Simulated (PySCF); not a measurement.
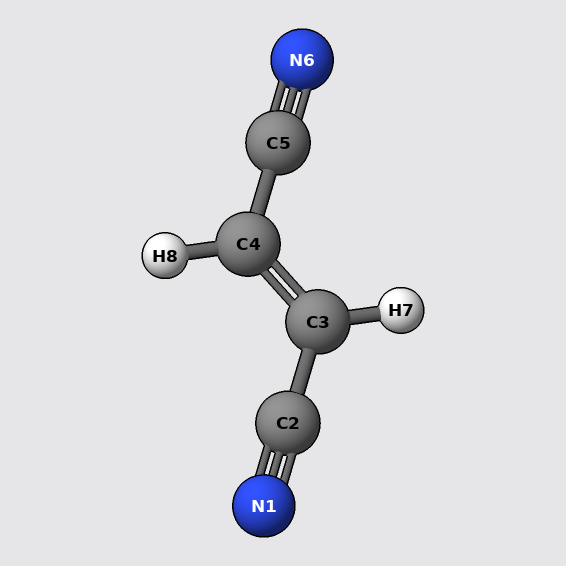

The questions are on isotropic NMR shieldings of the C atoms. The geometry was computed by an optimisation with GFN2-xTB. No frequency run is at hand to confirm it as a minimum. Properties computed with GIAO PBE0/pcSseg-1 NMR shielding, non-relativistic, gas phase (PySCF 2.14.0).

Give the isotropic NMR shieldings of the C atoms atom by atom.

```tsv
atom	σ (ppm)
C2	66.2
C3	59.2
C4	59.2
C5	66.2
```

The PBE0/pcSseg-1 NMR shielding run behind this (8 atoms in its input) took 5.8 s of wall time on one thread (processor not recorded).
